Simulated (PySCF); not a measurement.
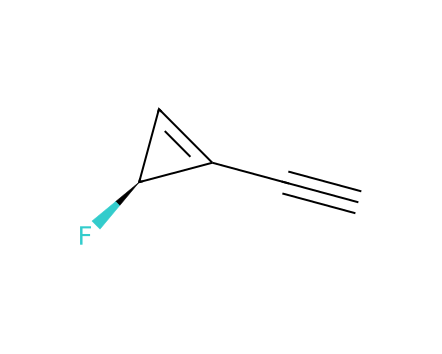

Structural formula above. Computed geometry: PBE0-D3(BJ)/def2-SVP optimisation. No frequency run is at hand to confirm it as a minimum.

Describe the 3D structure.

Formula C₅H₃F. SMILES: `C#CC1=C[C@@H]1F`. Independent rings (smallest set): 1 of 3 members. Among its groups: alkene, alkyne, C–F bond. This geometry has C1 symmetry. Coordination, clear cases only: 2 C linear.

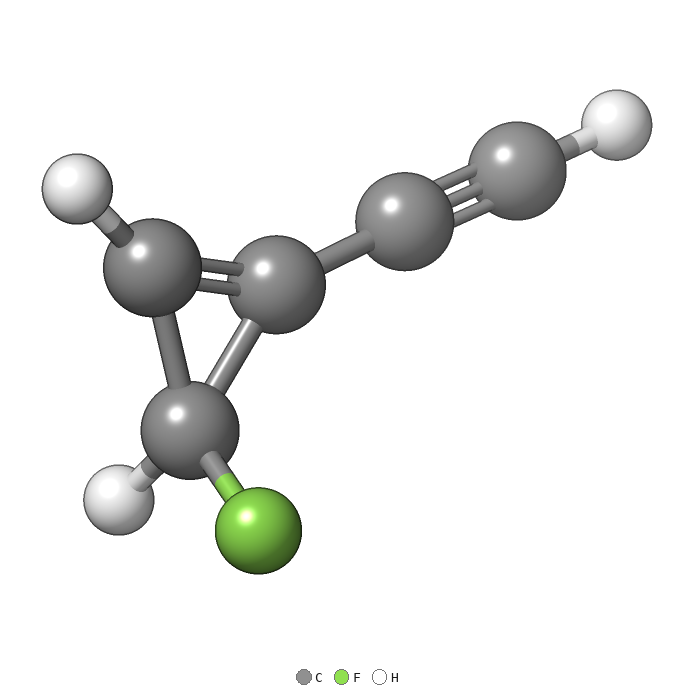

The PBE0-D3(BJ)/def2-SVP geometry optimisation behind this (9 atoms in its input) needed 24 s of wall time on one thread of Arm Neoverse V2, with a peak memory of 0.4 GiB. The host was shared with other jobs.
